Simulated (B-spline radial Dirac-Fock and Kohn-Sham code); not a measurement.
The protactinium atom. The calculation used Dirac partial waves in the static Dirac–Fock field with Furness–McCarthy exchange, no polarisation or absorption (a radial B-spline solver).

Before looking at the plot, say what to expect. Its caption: Differential cross section for elastic electron scattering and the Sherman function against angle at 118 eV, 262 eV and 526 eV, computed at the marked angles.

At 118 eV the cross section is 181 bohr²/sr at 0°, 2.1 at 90° and 5.3 at 180°, with minima near 70°, 120° and 150°; among the marked angles the Sherman function is largest in size at 70° (−0.25), though it can peak far more sharply between them at a deep minimum; the integral is 32.9 bohr². At 262 eV the cross section is 230 bohr²/sr at 0°, 0.093 at 90° and 1.6 at 180°, with minima near 50°, 90°, 120° and 150°; among the marked angles the Sherman function is largest in size at 110° (−0.27), though it can peak far more sharply between them at a deep minimum; the integral is 24.8 bohr². At 526 eV the cross section is 353 bohr²/sr at 0°, 0.58 at 90° and 1.1 at 180°, with minima near 40°, 70°, 120° and 150°; among the marked angles the Sherman function is largest in size at 70° (0.48), though it can peak far more sharply between them at a deep minimum; the integral is 21.2 bohr². The model is rough under about 200 eV.

Here it is:

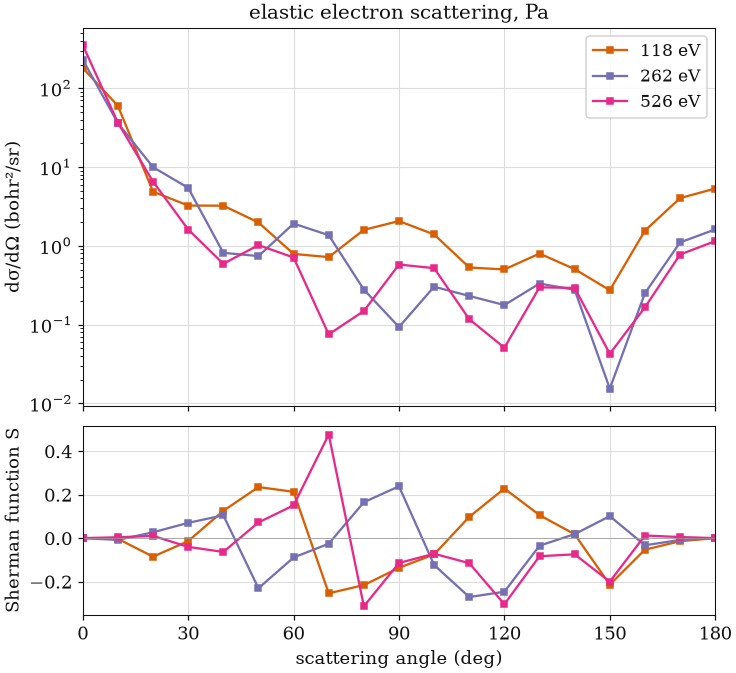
